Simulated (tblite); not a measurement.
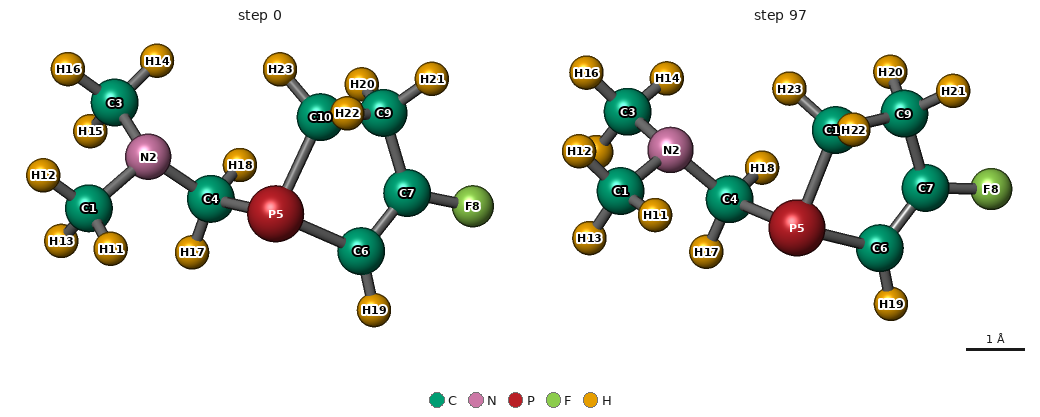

The structure of C₇H₁₃FNP before (left) and after (right) a relaxation, at one scale.

The picture is a ball-and-stick view, seen face on.

All numbers below come from GFN2-xTB geometry optimisation, gas phase in tblite 0.8.0. 

### Summarise the run.

Over 97 geometry steps the energy falls by 21.6 kJ/mol. The atom that moves furthest after the best rigid fit is H11 (0.78 Å). By element the largest moves are H 0.78 Å, C 0.42 Å, F 0.31 Å, P 0.28 Å, N 0.22 Å. Some distances before and after: P5–C6 1.866 → 1.819 Å, C4–P5 1.855 → 1.882 Å, N2–C4 1.466 → 1.445 Å, C4–H17 1.086 → 1.105 Å. Bond angles that change, for instance: N2–C4–P5 100.5° → 109.2°, P5–C10–H23 114.2° → 108.3°, N2–C1–H11 113.0° → 108.7°. Among other motions, torsion angles change about N2–C4 by about 20°. Cost: 0.72 s on 1 thread of Intel(R) Xeon(R) 6975P-C (shared host).
